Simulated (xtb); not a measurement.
**C3H7ClOSi (SMILES O[SiH2][C@@H]1C[C@H]1Cl): GFN2-xTB**

What is the vertical ionisation energy of C3H7ClOSi at GFN2-xTB? 

Program for the calculation: xtb 6.7.1.

17 further runs of the same task are left out: 17 set aside as unsound or not needed.

## 1. The molecule

C3H7ClOSi: 13 atoms, total charge 0, spin state singlet. As SMILES, `O[SiH2][C@@H]1C[C@H]1Cl`. Geometry: relaxed at GFN2-xTB. This is one conformer, not always the lowest.

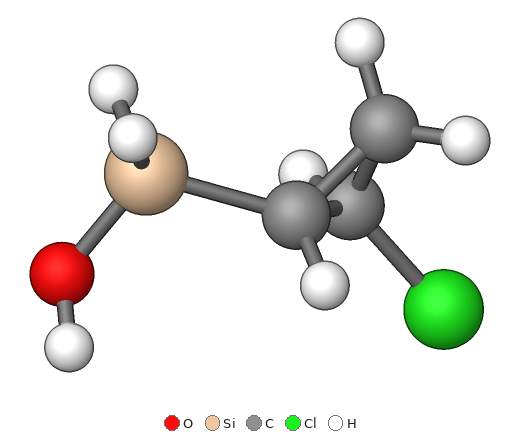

The structure, seen from a chosen angle (oxygen red, silicon light orange, carbon grey, chlorine green, hydrogen white).

## 2. Energy and gradient at GFN2-xTB

Contents of in.coord:

```
$coord angs
     1.8745800     1.8503800     0.0757200  O
     0.9662700     0.8008200     0.9142600  Si
    -0.5044100     0.1830500    -0.0989500  C
    -1.1515200    -1.1394700     0.2164900  C
    -0.3399300    -0.9829300    -1.0222300  C
    -1.1641100    -0.9690700    -2.5774300  Cl
     1.5163500     2.6106100    -0.3745500  H
     1.9186800    -0.2688100     1.1723300  H
     0.4269500     1.4170000     2.1293900  H
    -1.1954700     0.9397800    -0.4551600  H
    -0.7419300    -1.7402900     1.0151700  H
    -2.2228700    -1.2242300     0.1115500  H
     0.6174300    -1.4768400    -1.1066100  H
$end
```

On the command line:

```
xtb in.coord -u 0 --grad --gfn 2 > run.log
```

The log of the run:

```text
* xtb version 6.7.1
[...]
          :  # basis functions                  43          :
[...]
          :  # electrons                        36          :
[...]
          :  Hamiltonian                  GFN2-xTB          :
[...]
          :  net charge                          0          :
          :  unpaired electrons                  0          :
[...]
   *** convergence criteria satisfied after 15 iterations ***
[...]
         ::                     SUMMARY                     ::
         :::::::::::::::::::::::::::::::::::::::::::::::::::::
         :: total energy             -20.361834924826 Eh    ::
         :: gradient norm              0.000352676867 Eh/a0 ::
         :: HOMO-LUMO gap              5.843344681528 eV    ::
         ::.................................................::
         :: SCC energy               -20.551525683511 Eh    ::
         :: -> isotropic ES            0.041593452274 Eh    ::
         :: -> anisotropic ES          0.002806178624 Eh    ::
         :: -> anisotropic XC          0.005129890864 Eh    ::
         :: -> dispersion             -0.008781592871 Eh    ::
         :: repulsion energy           0.189690758685 Eh    ::
         :: add. restraining           0.000000000000 Eh    ::
         :: total charge              -0.000000000000 e     ::
         :::::::::::::::::::::::::::::::::::::::::::::::::::::
[...]
        18        2.0000           -0.3926907             -10.6857 (HOMO)
        19                         -0.1779518              -4.8423 (LUMO)
[...]
     #   Z          covCN         q      C6AA      α(0)
     1   8 O        1.576    -0.465    22.202     6.358
     2  14 Si       3.498     0.507   100.463    19.400
     3   6 C        3.766    -0.141    23.253     6.873
     4   6 C        3.823    -0.073    21.872     6.655
     5   6 C        3.776     0.071    19.417     6.278
     6  17 Cl       0.913    -0.215   105.918    15.745
     7   1 H        0.809     0.309     0.694     1.308
     8   1 H        0.920    -0.071     4.656     3.375
     9   1 H        0.918    -0.083     5.007     3.500
    10   1 H        0.925     0.036     2.506     2.475
    11   1 H        0.926     0.031     2.569     2.506
    12   1 H        0.926     0.051     2.303     2.373
    13   1 H        0.926     0.042     2.425     2.435
[...]
molecular dipole:
                 x           y           z       tot (Debye)
 q only:        0.267       0.575       0.957
   full:       -0.007       0.482       0.596       1.949
molecular quadrupole (traceless):
[...]
          | TOTAL ENERGY              -20.361834924826 Eh   |
          | GRADIENT NORM               0.000352676867 Eh/α |
          | HOMO-LUMO GAP               5.843344681528 eV   |
           -------------------------------------------------
[...]
```

Standard error:

```text
normal termination of xtb
```

Wall time 0.034 s (1 thread of Intel Xeon 6975P-C (Granite Rapids), shared host).

## 3. The doublet cation at the same level

Contents of input.xyz:

```xyz
13

O      1.874580     1.850380     0.075720
Si     0.966270     0.800820     0.914260
C     -0.504410     0.183050    -0.098950
C     -1.151520    -1.139470     0.216490
C     -0.339930    -0.982930    -1.022230
Cl    -1.164110    -0.969070    -2.577430
H      1.516350     2.610610    -0.374550
H      1.918680    -0.268810     1.172330
H      0.426950     1.417000     2.129390
H     -1.195470     0.939780    -0.455160
H     -0.741930    -1.740290     1.015170
H     -2.222870    -1.224230     0.111550
H      0.617430    -1.476840    -1.106610
```

On the command line:

```
xtb input.xyz --chrg 1 --uhf 1 --grad --gfn 2 --json | tee input.out
```

The log of the run:

```text
* xtb version 6.7.1
[...]
          :  # basis functions                  43          :
[...]
          :  # electrons                        35          :
[...]
          :  Hamiltonian                  GFN2-xTB          :
[...]
          :  net charge                          1          :
          :  unpaired electrons                  1          :
[...]
   *** convergence criteria satisfied after 19 iterations ***
[...]
         ::                     SUMMARY                     ::
         :::::::::::::::::::::::::::::::::::::::::::::::::::::
         :: total energy             -19.869413494917 Eh    ::
         :: gradient norm              0.066582388190 Eh/a0 ::
         :: HOMO-LUMO gap              6.169766516366 eV    ::
         ::.................................................::
         :: SCC energy               -20.059104253602 Eh    ::
         :: -> isotropic ES            0.117935786897 Eh    ::
         :: -> anisotropic ES         -0.007928333750 Eh    ::
         :: -> anisotropic XC          0.002364019322 Eh    ::
         :: -> dispersion             -0.007569202983 Eh    ::
         :: repulsion energy           0.189690758685 Eh    ::
         :: add. restraining           0.000000000000 Eh    ::
         :: total charge               1.000000000000 e     ::
         :::::::::::::::::::::::::::::::::::::::::::::::::::::
[...]
        18        1.0062           -0.5907901             -16.0762 (HOMO)
        19                         -0.3640554              -9.9065 (LUMO)
[...]
     #   Z          covCN         q      C6AA      α(0)
     1   8 O        1.576    -0.399    20.876     6.165
     2  14 Si       3.498     0.546    99.490    19.305
     3   6 C        3.766    -0.096    22.378     6.742
     4   6 C        3.823    -0.067    21.759     6.638
     5   6 C        3.776     0.070    19.439     6.282
     6  17 Cl       0.913     0.088    96.581    15.035
     7   1 H        0.809     0.353     0.580     1.196
     8   1 H        0.920    -0.003     3.109     2.758
     9   1 H        0.918     0.055     2.259     2.351
    10   1 H        0.925     0.100     1.786     2.090
    11   1 H        0.926     0.117     1.634     1.999
    12   1 H        0.926     0.116     1.643     2.004
    13   1 H        0.926     0.119     1.623     1.992
[...]
molecular dipole:
                 x           y           z       tot (Debye)
 q only:       -0.111       0.333       0.195
   full:       -0.646       0.224      -0.444       2.072
molecular quadrupole (traceless):
[...]
          | TOTAL ENERGY              -19.869413494917 Eh   |
          | GRADIENT NORM               0.066582388190 Eh/α |
          | HOMO-LUMO GAP               6.169766516366 eV   |
           -------------------------------------------------
[...]
```

Standard error:

```text
normal termination of xtb
```

It took 0.034 s on 1 thread of Intel Xeon 6975P-C (Granite Rapids), shared host.

## 4. Summary of results

At GFN2-xTB:

| quantity | value |
| --- | --- |
| singlet C3H7ClOSi: total energy | -20.36183 Eh |
| singlet C3H7ClOSi: dipole moment | 1.95 D |
| singlet C3H7ClOSi: HOMO energy | -10.69 eV |
| singlet C3H7ClOSi: LUMO energy | -4.84 eV |
| singlet C3H7ClOSi: HOMO–LUMO gap | 5.84 eV |
| singlet C3H7ClOSi: dispersion energy | -23.06 kJ/mol |
| singlet C3H7ClOSi: largest force on an atom | 0.010 eV/Å |
| singlet C3H7ClOSi: mean polarisability (D4 model) | 79.3 bohr³ |
| doublet cation: total energy | -19.86941 Eh |
| doublet cation: HOMO energy (partly filled) | -16.08 eV |
| doublet cation: LUMO energy | -9.91 eV |
| doublet cation: dispersion energy | -19.87 kJ/mol |
| doublet cation: largest force on an atom | 1.958 eV/Å |
| doublet cation: mean polarisability (D4 model) | 74.6 bohr³ |
| vertical ionisation energy (to the doublet cation) | 13.399 eV |

The vertical ionisation energy comes to 13.40 eV (309 kcal/mol). No empirical shift is applied, and without it xTB methods put this difference several eV too high. Mulliken charges (doublet cation) run from -0.40 on O1 to +0.55 on Si2.
